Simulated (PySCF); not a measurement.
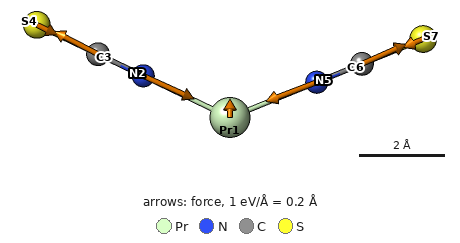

Starting geometry of PrC₂N₂S₂ (charge +2) with the computed forces as orange arrows. A ball-and-stick model, seen at a tilt.

These are results of RKS PBE0, Pr lcecp-2-SVP with ECP47, N def2-SVP, C def2-SVP, S def2-SVP; non-relativistic Hamiltonian with scalar-relativistic core potentials; density fitting in PySCF 2.14.0, not measurements. Settings: symmetry kept (C2v).

### What follows when this structure is relaxed?

It isn't relaxed: the largest force vector, on N atoms, is 6.71 eV/Å. The final displacements have little in common with the starting forces (cosine between the two patterns 0.12). After 14 geometry steps the energy has fallen by 45.1 kcal/mol. The largest force component goes from 6.2 to 0.009 eV/Å. The largest moves after the best rigid fit, 1.13 Å, are those of S4 and S7. Largest moves by element: S 1.13 Å, C 0.70 Å, Pr 0.60 Å, N 0.58 Å. Near-neighbour distances that change, for instance: Pr1–N2 2.283 → 2.017 Å, Pr1–C3 3.473 → 3.263 Å, C3–S4 1.610 → 1.527 Å, N2–C3 1.190 → 1.249 Å. Bond angles that change, for instance: N2–Pr1–N5 131.8° → 102.4°, Pr1–N5–C6 180.0° → 175.7°.

Time and hardware: the PySCF run behind this (7 atoms in its input) took 65 s of wall time on 2 threads of AMD EPYC 9R45 (Zen 5). The host was shared with other jobs.
